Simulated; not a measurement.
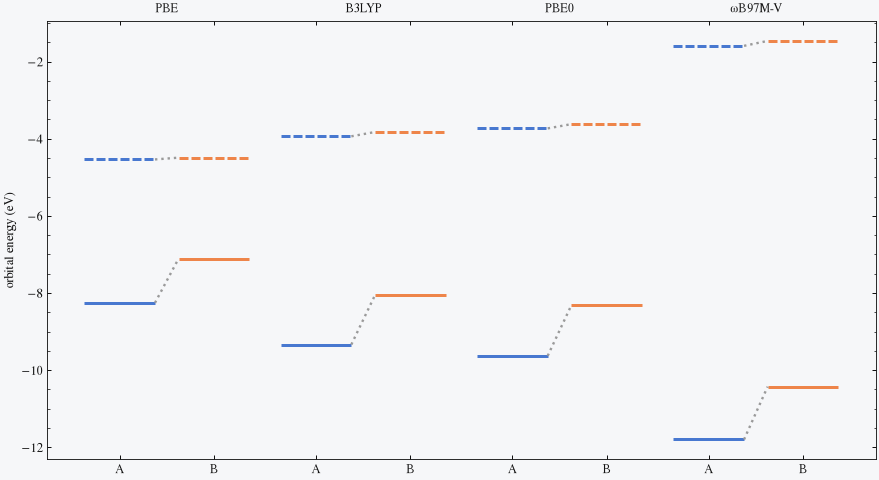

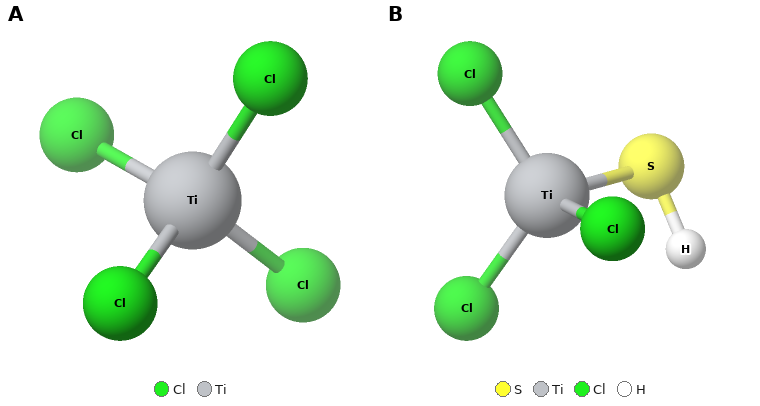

One change: A, TiCl₄ (SMILES [Cl][Ti]([Cl])([Cl])[Cl]), becomes B, TiHSCl₃ (SMILES [SH][Ti]([Cl])([Cl])[Cl]). Cl on Ti is replaced by SH. HOMO (solid) and LUMO (dashed) computed in def2-TZVPP at PBE0-D4/def2-TZVP geometries, both minima by their frequencies, gas phase.

Q: What does the change do to HOMO and LUMO?

A: PBE: the HOMO rises by 1.15 eV, the LUMO rises by 0.05 eV, and the separation goes from 3.72 to 2.62 eV. B3LYP: the HOMO rises by 1.28 eV, the LUMO rises by 0.11 eV, and the separation goes from 5.40 to 4.23 eV. PBE0: the HOMO rises by 1.31 eV, the LUMO rises by 0.11 eV, and the separation goes from 5.90 to 4.70 eV. ωB97M-V: the HOMO rises by 1.37 eV, the LUMO rises by 0.13 eV, and the separation goes from 10.21 to 8.97 eV.

Q: Do the functionals agree on the effect?

A: They agree on the direction for both levels; the HOMO shift lies between 1.15 and 1.37 eV and the LUMO shift between 0.05 and 0.13 eV, while the separations themselves differ by up to 6.5 eV between functionals.
